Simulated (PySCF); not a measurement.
## Electronic structure of C4H10O3Si in real space

```xyz
18

C    -2.3136   -0.0633   -0.1942
C    -0.8013   -0.1481   -0.3629
C    -0.1709    1.2438   -0.3252
O     1.2223    1.2271   -0.4811
Si    2.0802   -0.1545   -0.3489
O     3.5487    0.1155    0.2496
O     1.2121   -1.1449    0.6142
C    -0.1816   -1.0326    0.7187
H    -2.7572   -1.0546   -0.2419
H    -2.5651    0.3803    0.7668
H    -2.7496    0.5485   -0.9799
H    -0.5583   -0.5945   -1.3329
H    -0.5844    1.8628   -1.1307
H    -0.4039    1.7270    0.6329
H     2.3604   -0.7522   -1.6400
H     3.6717    0.5148    1.1079
H    -0.4194   -0.6235    1.7095
H    -0.5986   -2.0452    0.6566
```

Geometry: GFN2-xTB.

Level of theory: PBE0/pcSseg-1, SCF density, gas phase, non-relativistic in PySCF 2.14.0.

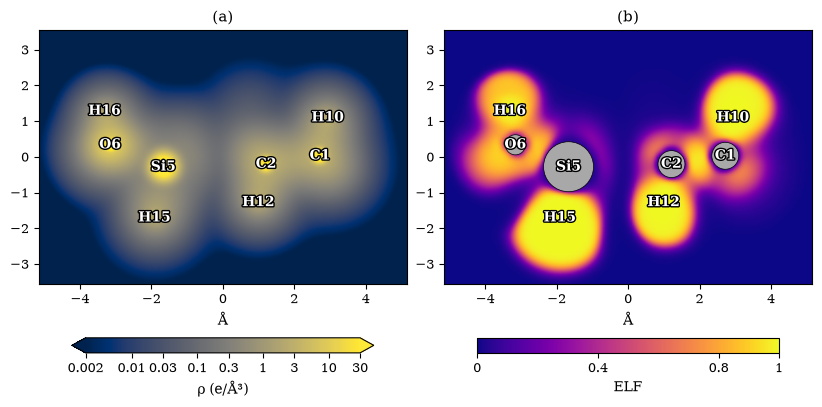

Figure 1. (a) electron density; (b) ELF on the plane of atoms O6, Si5 and H15. Grey discs cover the atomic cores in the ELF map.

Describe what can be read from this map.

The section cuts through C, Si, O and H sites.
C–C (1.52 Å): the density is about 1.6 e/Å³ at the midpoint; the ELF peaks at about 0.95 between the atoms; a covalent bond.
Si–O (1.61 Å): ρ is about 1.2 e/Å³ halfway; the ELF peaks at about 0.85 between the atoms (a polar covalent bond).
O–H (0.95 Å): ρ at the midpoint is about 3.7 e/Å³; the ELF climbs to about 1 towards the hydrogen, as it does in any bond to H; a covalent bond by its length.
C–H (1.09 Å): ρ is about 2 e/Å³ halfway; the ELF climbs to about 1 towards the hydrogen (a covalent bond by its length).
Si–H (1.45 Å): ρ is about 0.86 e/Å³ halfway; the ELF climbs to about 1 towards the hydrogen.
The ELF also peaks beside O6, away from the bonds: lone-pair regions.

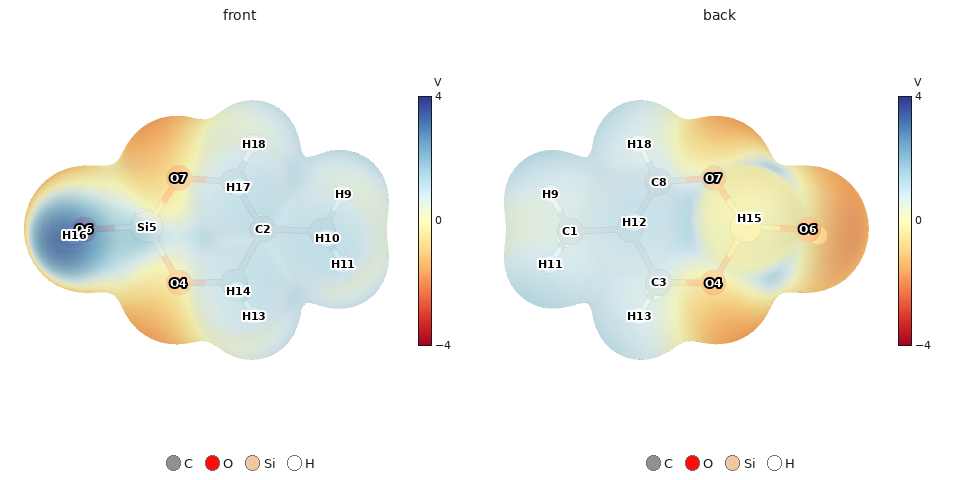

Figure 2. The molecular electrostatic potential painted on the density surface at 0.004 e/bohr³, seen from the front and from behind; the colour scale runs from red (negative) to blue (positive).

Where is the surface potential most negative and most positive?

The most negative region (about −1.8 V) lies over O6, the most positive (about +3.1 V) over H16. O6 is a likely acceptor of a hydrogen bond.

What dipole moment does the calculation give?

Its dipole moment is 3.14 D.

Cost: the PBE0/pcSseg-1 NMR shielding run behind this (18 atoms in its input) took 36 s (wall time) on one thread of Arm Neoverse V1, with a peak memory of 0.87 GiB. The host was shared with other jobs, which can slow a run.
